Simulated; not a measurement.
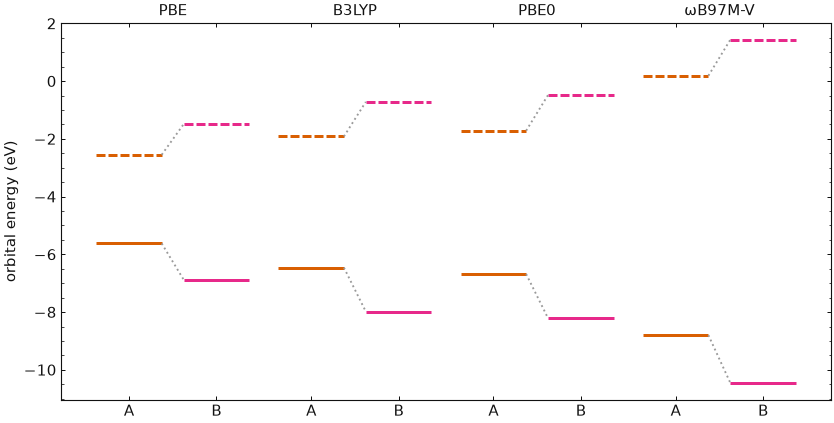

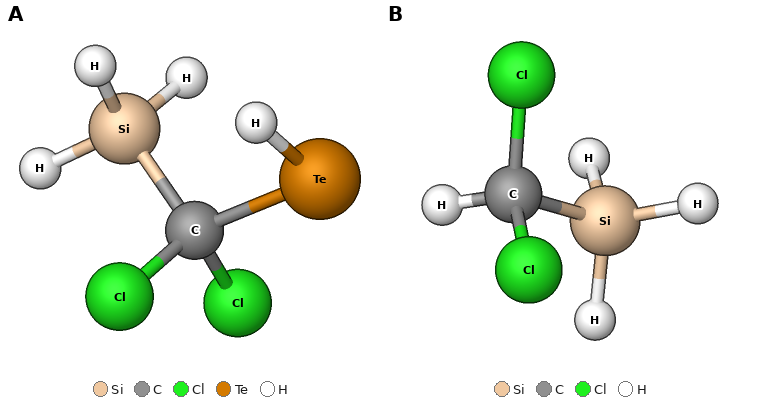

One change: A, CH₄Cl₂SiTe (SMILES [SiH3]C(Cl)(Cl)[TeH]), becomes B, CH₄Cl₂Si (SMILES [SiH3]C(Cl)Cl). TeH on C is replaced by H. HOMO (solid) and LUMO (dashed) computed in def2-TZVPP at PBE0-D4/def2-TZVP geometries, both minima by their frequencies, gas phase. Empty levels above zero depend strongly on the basis.

What does the change do to HOMO and LUMO?

Answer. PBE: the HOMO falls by 1.25 eV, the LUMO rises by 1.06 eV, and the separation goes from 3.07 to 5.38 eV. B3LYP: the HOMO falls by 1.52 eV, the LUMO rises by 1.20 eV, and the separation goes from 4.54 to 7.26 eV. PBE0: the HOMO falls by 1.53 eV, the LUMO rises by 1.23 eV, and the separation goes from 4.97 to 7.73 eV. ωB97M-V: the HOMO falls by 1.65 eV, the LUMO rises by 1.24 eV, and the separation goes from 8.99 to 11.88 eV.

Do the functionals agree on the effect?

Answer. They agree on the direction for both levels; the HOMO shift lies between −1.65 and −1.25 eV and the LUMO shift between 1.06 and 1.24 eV, while the separations themselves differ by up to 6.5 eV between functionals.

Caveats: core potentials past krypton; spin-orbit coupling is left out, and with Te it can shift these values.
